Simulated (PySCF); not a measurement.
```yaml
atoms:
  - { symbol: C, position_ang: [1.5864, -1.6001, -0.3451] }
  - { symbol: N, position_ang: [1.3917, -0.1707, -0.3015] }
  - { symbol: C, position_ang: [2.6067, 0.5507, -0.5836] }
  - { symbol: Si, position_ang: [0.1265, 0.5023, 0.6574] }
  - { symbol: C, position_ang: [-0.0551, 2.3357, 0.2000] }
  - { symbol: N, position_ang: [-1.3001, -0.4198, 0.2598] }
  - { symbol: C, position_ang: [-1.6785, -0.4490, -1.1416] }
  - { symbol: Si, position_ang: [-2.5123, -0.9222, 1.3827] }
  - { symbol: H, position_ang: [2.3339, -1.9287, 0.3871] }
  - { symbol: H, position_ang: [1.9308, -1.8992, -1.3400] }
  - { symbol: H, position_ang: [0.6453, -2.0970, -0.1297] }
  - { symbol: H, position_ang: [3.3873, 0.3366, 0.1571] }
  - { symbol: H, position_ang: [2.4110, 1.6179, -0.5796] }
  - { symbol: H, position_ang: [2.9882, 0.2644, -1.5684] }
  - { symbol: H, position_ang: [0.2874, 0.3624, 2.1134] }
  - { symbol: H, position_ang: [-0.0167, 2.4942, -0.8734] }
  - { symbol: H, position_ang: [0.7215, 2.9413, 0.6547] }
  - { symbol: H, position_ang: [-1.0084, 2.7121, 0.5558] }
  - { symbol: H, position_ang: [-0.7900, -0.4360, -1.7698] }
  - { symbol: H, position_ang: [-2.3016, 0.4107, -1.4061] }
  - { symbol: H, position_ang: [-2.2455, -1.3548, -1.3588] }
  - { symbol: H, position_ang: [-3.0211, -2.2135, 0.9040] }
  - { symbol: H, position_ang: [-3.6341, 0.0282, 1.4507] }
  - { symbol: H, position_ang: [-1.8652, -1.0458, 2.6826] }
```

Geometry: GFN2-xTB.

The calculation used PySCF 2.14.0, PBE0/pcSseg-1, SCF density, gas phase, non-relativistic.

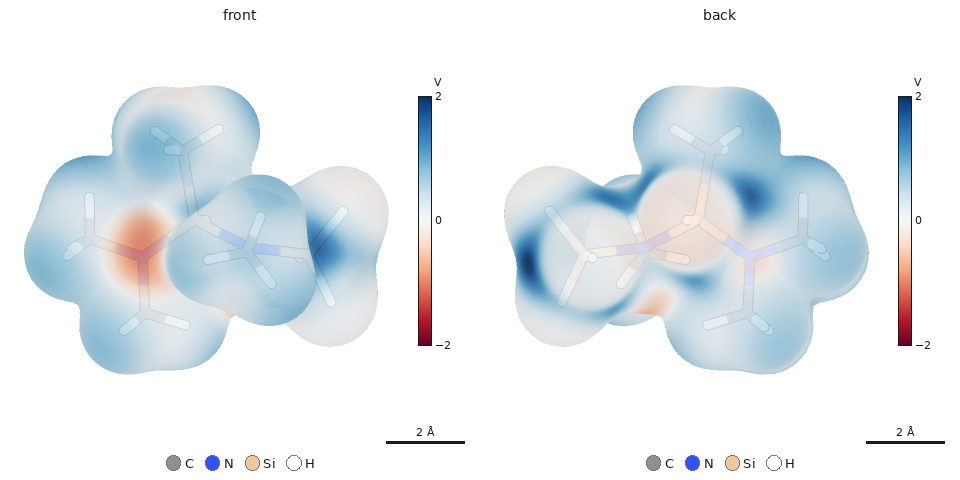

C4H16N2Si2. The molecular electrostatic potential painted on the density surface at 0.004 e/bohr³, seen from the front and from behind; red is negative and blue positive.

**Describe the electrostatic potential map.**

The most negative region (about −0.9 V) lies over N2, the most positive (about +1.7 V) over Si4 and Si8.

**How polar is the molecule by this calculation?**

Its dipole moment is 1.17 D.

Time and hardware: the PBE0/pcSseg-1 NMR shielding run behind this (24 atoms in its input) needed 1.8 min of wall time on one thread of Arm Neoverse N1, with a peak memory of 1.1 GiB. The host was shared with other jobs.
